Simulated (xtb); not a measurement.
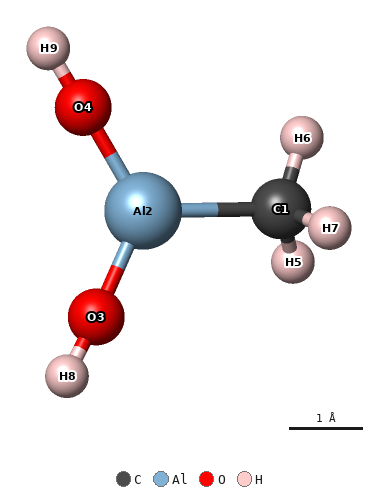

Figure 1. The starting structure (ball-and-stick view, seen at a tilt; atoms are numbered from 1 in the order of the input). Sticks mark near contacts.

## Geometry relaxation, with input and output: CH₅AlO₂ (part 1 of 3)

CH₅AlO₂, computed with GFN-FF (xtb 6.7.1 later snapshot).

The geometry comes from this level: GFN2-xTB.

### The input (struc.xyz)
```
9
start
C     -0.022640     1.045500    -0.966600
Al    -0.002080    -0.415860     0.388380
O      0.918350    -1.741090     0.058750
O     -0.887970    -0.230800     1.764170
H     -0.245930     0.654320    -1.957180
H     -0.757360     1.808400    -0.722280
H      0.951790     1.525710    -1.031650
H      1.442160    -2.513230    -0.087940
H     -1.396340    -0.132950     2.554340
```

Command:
```bash
xtb struc.xyz --gff -o tight > struc.out
```

### Output
```
* xtb version 6.7.1
   ID    Z sym.   atoms
    1    6 C      1
    2   13 Al     2
    3    8 O      3, 4
    4    1 H      5-9

           -------------------------------------------------
          |                Calculation Setup                |
           -------------------------------------------------

          program call               : xtb struc.xyz --gff -o tight
          coordinate file            : struc.xyz
          omp threads                :                     1

          ==================== Thresholds ====================
          CN  :   150.00000
          rep :   500.00000
          disp:  2500.00000
          HB1 :   250.00000
          HB2 :   450.00000

          Pauling EN used:
          Z : 1  EN :  2.20
          Z : 6  EN :  2.55
          Z : 8  EN :  3.44
          Z :13  EN :  1.61
          electric field strengths (au): 0.000

           -------------------------------------------------
          |           Force Field Initialization            |
           -------------------------------------------------

          distances ...
          ----------------------------------------
          generating topology and atomic info file ...
          pair mat ...
          computing topology distances matrix with Floyd-Warshall algo ...
          making topology EEQ charges ...
          #fragments for EEQ constrain: 1
          ----------------------------------------
          generating topology and atomic info file ...
          pair mat ...
          computing topology distances matrix with Floyd-Warshall algo ...
          making topology EEQ charges ...
          #fragments for EEQ constrain: 1
          rings ...
          # BATM   34
          # H in HB   2

  atom   neighbors  erfCN metchar sp-hybrid imet pi  qest     coordinates
    1  C       4    3.48   0.00         3    0    0  -0.081   -0.042783    1.975709   -1.826609
    2  Al      3    2.78   0.03         2    1    0   0.300   -0.003931   -0.785862    0.733932
    3  O       2    1.92   0.00         3    0    0  -0.436    1.735430   -3.290183    0.111021
    4  O       2    1.92   0.00         3    0    0  -0.436   -1.678020   -0.436149    3.333798
    5  H       1    0.97   0.00         0    0    0   0.059   -0.464740    1.236486   -3.698534
    6  H       1    0.97   0.00         0    0    0   0.059   -1.431203    3.417381   -1.364911
    7  H       1    0.97   0.00         0    0    0   0.059    1.798622    2.883174   -1.949536
    8  H       1    0.98   0.00         0    0    0   0.238    2.725287   -4.749316   -0.166183
    9  H       1    0.98   0.00         0    0    0   0.238   -2.638700   -0.251239    4.827003

          #atoms :   9
          #bonds :   8
          #angl  :   11
          #tors  :   6
          #nmol  :   1
          #optfrag :   1
           -------------------------------------------------
          |                   G F N - F F                   |
          |          A general generic force-field          |
          |                  Version 1.0.3                  |
           -------------------------------------------------
          Number of HB bonds (bound hydrogen)     0
          Number of HB bonds (unbound hydrogen)   2
          Number of XB bonds                      0

 E+G (total)                   0 d,  0 h,  0 min,  0.000 sec
 distance/D3 list               ...        0 min,  0.000 sec (  0.953%)
 non bonded repulsion           ...        0 min,  0.000 sec (  7.030%)
 dCN                            ...        0 min,  0.000 sec (  9.008%)
 EEQ energy and q               ...        0 min,  0.000 sec ( 14.628%)
 D3                             ...        0 min,  0.000 sec (  9.863%)
 EEQ gradient                   ...        0 min,  0.000 sec (  2.812%)
 bonds                          ...        0 min,  0.000 sec (  8.981%)
 bend and torsion               ...        0 min,  0.000 sec ( 11.688%)
 bonded ATM                     ...        0 min,  0.000 sec (  3.557%)
 HB/XB (incl list setup)        ...        0 min,  0.000 sec ( 22.193%)

         :::::::::::::::::::::::::::::::::::::::::::::::::::::
         ::                     SUMMARY                     ::
         :::::::::::::::::::::::::::::::::::::::::::::::::::::
         :: total energy              -1.118779213599 Eh    ::
         :: gradient norm              0.062580998305 Eh/a0 ::
         ::.................................................::
         :: bond energy               -1.048703301630 Eh    ::
         :: angle energy               0.000116821040 Eh    ::
         :: torsion energy             0.000423703042 Eh    ::
         :: repulsion energy           0.081389631067 Eh    ::
         :: electrostat energy        -0.149446758744 Eh    ::
         :: dispersion energy         -0.002592586886 Eh    ::
         :: HB energy                  0.000000000000 Eh    ::
         :: XB energy                  0.000000000000 Eh    ::
         :: bonded atm energy          0.000033278512 Eh    ::
         :: external energy            0.000000000000 Eh    ::
         :: add. restraining           0.000000000000 Eh    ::
         :: total charge              -0.000000000000 e     ::
         :::::::::::::::::::::::::::::::::::::::::::::::::::::

      -----------------------------------------------------------
     |                   =====================                   |
     |                        A N C O P T                        |
     |                   =====================                   |
     |               Approximate Normal Coordinate               |
     |                Rational Function Optimizer                |
      -----------------------------------------------------------

          ...................................................
          :                      SETUP                      :
          :.................................................:
          :   optimization level             tight          :
          :   max. optcycles                   200          :
          :   ANC micro-cycles                  20          :
          :   degrees of freedom                21          :
          :.................................................:
          :   RF solver                   davidson          :
          :   write xtbopt.log                true          :
          :   linear?                        false          :
          :   energy convergence         0.1000000E-05 Eh   :
          :   grad. convergence          0.8000000E-03 Eh/α :
          :   maximum RF displ.          1.0000000          :
          :   Hlow (freq-cutoff)         0.1000000E-01      :
          :   Hmax (freq-cutoff)         5.0000000          :
          :   S6 in model hess.         20.0000000          :
          ...................................................

generating ANC from exact Hessian ...
Using GFN-FF Lindh-Hessian
 Shifting diagonal of input Hessian by    9.4463082885669972E-003
 Lowest  eigenvalues of input Hessian
    0.000000    0.000000    0.000000    0.000000    0.000000    0.000000
    0.010000    0.010708    0.011998    0.013215    0.030877    0.061570
    0.077970    0.080945    0.157254    0.264471    0.265184    0.340895
 Highest eigenvalues
    1.111663    1.290897    1.343152    1.452460    2.167004    2.551240

........................................................................
.............................. CYCLE    1 ..............................
........................................................................
     iter. time                 ...        0 min,  0.000 sec
 * total energy  :    -1.1187792 Eh     change        0.0000000E+00 Eh
   gradient norm :     0.0625810 Eh/α   predicted     0.0000000E+00 (   0.00%)
   displ. norm   :     0.1360215 α      lambda       -0.6532731E-02
   maximum displ.:     0.0877530 α      in ANC's #13, #9, #6, ...

........................................................................
.............................. CYCLE    2 ..............................
........................................................................
     iter. time                 ...        0 min,  0.000 sec
 * total energy  :    -1.1238198 Eh     change       -0.5040604E-02 Eh
   gradient norm :     0.0409509 Eh/α   predicted    -0.3326799E-02 ( -34.00%)
   displ. norm   :     0.2072630 α      lambda       -0.5509036E-02
   maximum displ.:     0.1180183 α      in ANC's #13, #9, #3, ...

........................................................................
.............................. CYCLE    3 ..............................
........................................................................
     iter. time                 ...        0 min,  0.000 sec
 * total energy  :    -1.1270229 Eh     change       -0.3203065E-02 Eh
   gradient norm :     0.0301241 Eh/α   predicted    -0.2872844E-02 ( -10.31%)
   displ. norm   :     0.1605584 α      lambda       -0.1090189E-02
   maximum displ.:     0.1384388 α      in ANC's #3, #9, #13, ...

........................................................................
.............................. CYCLE    4 ..............................
........................................................................
     iter. time                 ...        0 min,  0.000 sec
 * total energy  :    -1.1276972 Eh     change       -0.6742717E-03 Eh
   gradient norm :     0.0135806 Eh/α   predicted    -0.5591491E-03 ( -17.07%)
   displ. norm   :     0.0459106 α      lambda       -0.2456996E-03
   maximum displ.:     0.0334169 α      in ANC's #9, #12, #13, ...

........................................................................
.............................. CYCLE    5 ..............................
........................................................................
     iter. time                 ...        0 min,  0.000 sec
 * total energy  :    -1.1278509 Eh     change       -0.1537562E-03 Eh
   gradient norm :     0.0057959 Eh/α   predicted    -0.1231082E-03 ( -19.93%)
   displ. norm   :     0.0215601 α      lambda       -0.5103093E-04
   maximum displ.:     0.0128945 α      in ANC's #9, #4, #3, ...

........................................................................
.............................. CYCLE    6 ..............................
........................................................................
     iter. time                 ...        0 min,  0.000 sec
 * total energy  :    -1.1278841 Eh     change       -0.3317375E-04 Eh
   gradient norm :     0.0032038 Eh/α   predicted    -0.2552704E-04 ( -23.05%)
   displ. norm   :     0.0201876 α      lambda       -0.2072253E-04
   maximum displ.:     0.0133399 α      in ANC's #3, #4, #6, ...

........................................................................
.............................. CYCLE    7 ..............................
........................................................................
     iter. time                 ...        0 min,  0.000 sec
 * total energy  :    -1.1279007 Eh     change       -0.1659515E-04 Eh
   gradient norm :     0.0033162 Eh/α   predicted    -0.1036639E-04 ( -37.53%)
   displ. norm   :     0.0480204 α      lambda       -0.4239371E-04
   maximum displ.:     0.0281642 α      in ANC's #6, #3, #9, ...

........................................................................
.............................. CYCLE    8 ..............................
........................................................................
     iter. time                 ...        0 min,  0.000 sec
 * total energy  :    -1.1279326 Eh     change       -0.3190378E-04 Eh
   gradient norm :     0.0038289 Eh/α   predicted    -0.2124643E-04 ( -33.40%)
   displ. norm   :     0.0646063 α      lambda       -0.4924679E-04
   maximum displ.:     0.0495874 α      in ANC's #6, #3, #9, ...

........................................................................
.............................. CYCLE    9 ..............................
........................................................................
     iter. time                 ...        0 min,  0.000 sec
 * total energy  :    -1.1279686 Eh     change       -0.3604115E-04 Eh
   gradient norm :     0.0034845 Eh/α   predicted    -0.2472508E-04 ( -31.40%)
   displ. norm   :     0.0732617 α      lambda       -0.4996826E-04
   maximum displ.:     0.0633279 α      in ANC's #6, #9, #19, ...

........................................................................
.............................. CYCLE   10 ..............................
........................................................................
     iter. time                 ...        0 min,  0.000 sec
 * total energy  :    -1.1280066 Eh     change       -0.3795380E-04 Eh
   gradient norm :     0.0032676 Eh/α   predicted    -0.2511719E-04 ( -33.82%)
   displ. norm   :     0.1077133 α      lambda       -0.6485554E-04
   maximum displ.:     0.0827547 α      in ANC's #6, #3, #9, ...

........................................................................
.............................. CYCLE   11 ..............................
........................................................................
     iter. time                 ...        0 min,  0.000 sec
 * total energy  :    -1.1280535 Eh     change       -0.4692338E-04 Eh
   gradient norm :     0.0035790 Eh/α   predicted    -0.3280439E-04 ( -30.09%)
   displ. norm   :     0.1135566 α      lambda       -0.5550238E-04
   maximum displ.:     0.0813950 α      in ANC's #3, #6, #9, ...

........................................................................
.............................. CYCLE   12 ..............................
........................................................................
     iter. time                 ...        0 min,  0.000 sec
 * total energy  :    -1.1280924 Eh     change       -0.3887618E-04 Eh
   gradient norm :     0.0028478 Eh/α   predicted    -0.2810841E-04 ( -27.70%)
   displ. norm   :     0.0787125 α      lambda       -0.3026370E-04
   maximum displ.:     0.0719783 α      in ANC's #3, #6, #9, ...
```

Run time: the xtb run behind this (9 atoms in its input) took 0.02 s on one thread of Arm Neoverse V1. The host was shared with other jobs, which can slow a run.
